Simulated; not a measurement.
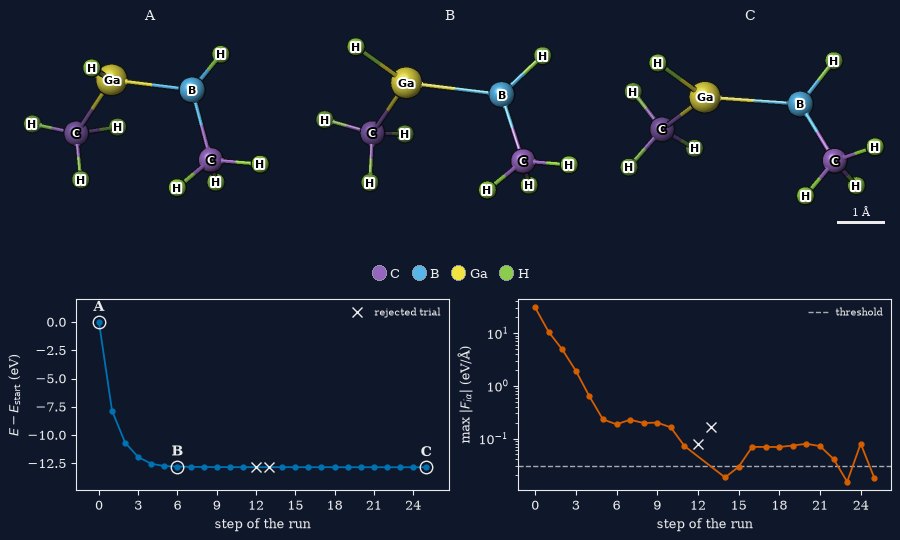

Frames of a relaxation of C2H8BGa (coarse preliminary run), marked on the history of the run. The picture is a ball-and-stick view, seen at a tilt.

The start comes from a force field.

Computed with an electronic-structure code, RKS PBE-D4/def2-SVP.

Input
```yaml
crystal:
  periodic: [false, false, false]
  atoms:
    - {symbol: C, position_ang: [-1.112400, 1.269900, -0.278100]}
    - {symbol: B, position_ang: [-0.874300, 0.548900, 1.067700]}
    - {symbol: Ga, position_ang: [0.687700, -0.568800, 0.979000]}
    - {symbol: C, position_ang: [1.390800, -1.270200, -0.500000]}
    - {symbol: H, position_ang: [-1.306800, 0.569400, -1.122500]}
    - {symbol: H, position_ang: [-2.075500, 1.949000, -0.181300]}
    - {symbol: H, position_ang: [-0.272400, 1.970800, -0.532600]}
    - {symbol: H, position_ang: [-1.626700, -0.189200, 1.496800]}
    - {symbol: H, position_ang: [1.181100, -0.045700, 1.536000]}
    - {symbol: H, position_ang: [1.446900, -0.479100, -1.230500]}
    - {symbol: H, position_ang: [0.407600, -1.882000, -0.721700]}
    - {symbol: H, position_ang: [2.231000, -1.928200, -0.478700]}
basis:
  gaussian: {orbitals: def2-SVP}
hamiltonian: {xc: pbe, dispersion: d4}
relax: {f_tol: 0.03, max_steps: 200}
```

Run as
```bash
dft run in.yaml --threads 4 --pin off --events-out ev --progress --plain --max-ram 10444MiB
```

Describe the path.

Answer. The energy falls by 12.849 eV in 23 accepted moves (25 points after the start). Largest force component: 31 eV/Å at the start, 0.018 eV/Å at the end. The line search rejected the trial steps at points 12, 13 of the run, counted from 0. The forces were under the threshold at step 14 (counted from 0), but the run went on from there. The largest move after the best rigid fit is that of H10, 1.23 Å. By element the largest moves are H 1.23 Å, C 0.60 Å, B 0.45 Å, Ga 0.42 Å. Among the contacts that change: Ga3–H9 0.910 → 1.599 Å, Ga3–C4 1.782 → 1.994 Å, B2–Ga3 1.923 → 2.080 Å, B2–H8 1.138 → 1.227 Å. Among the angles between lasting bonds that change: B2–Ga3–H9 94.5° → 121.0°, Ga3–C4–H11 91.8° → 114.0°, Ga3–B2–H8 100.2° → 117.2°. From step 0 to 6: H9 moves most (0.93 Å), energy −12.790 eV. From step 6 to 25: H10 moves most (0.95 Å), energy −0.059 eV.

```
step  E − E(0), eV  largest force component, eV/Å      note
   0        0.0000                        30.7687          
   1       -7.8502                        10.5479          
   2      -10.6739                         4.9066          
   3      -11.9487                         1.9360          
   4      -12.5410                         0.6342          
   5      -12.7484                         0.2305          
   6      -12.7904                         0.1863          
   7      -12.8138                         0.2274          
   8      -12.8275                         0.1970          
   9      -12.8364                         0.2006          
  10      -12.8402                         0.1631          
  11      -12.8429                         0.0724          
  12      -12.8425                         0.0797  rejected
  13      -12.8395                         0.1644  rejected
  14      -12.8440                         0.0183          
  15      -12.8446                         0.0291          
  16      -12.8451                         0.0694          
  17      -12.8457                         0.0692          
  18      -12.8465                         0.0691          
  19      -12.8468                         0.0737          
  20      -12.8473                         0.0795          
  21      -12.8476                         0.0718          
  22      -12.8482                         0.0409          
  23      -12.8485                         0.0151          
  24      -12.8486                         0.0799          
  25      -12.8489                         0.0179
```

Time and hardware: the run behind this (12 atoms in its input) took 26 s of wall time on 4 threads of Arm Neoverse V2. The host was shared with other jobs. The program was a development build.
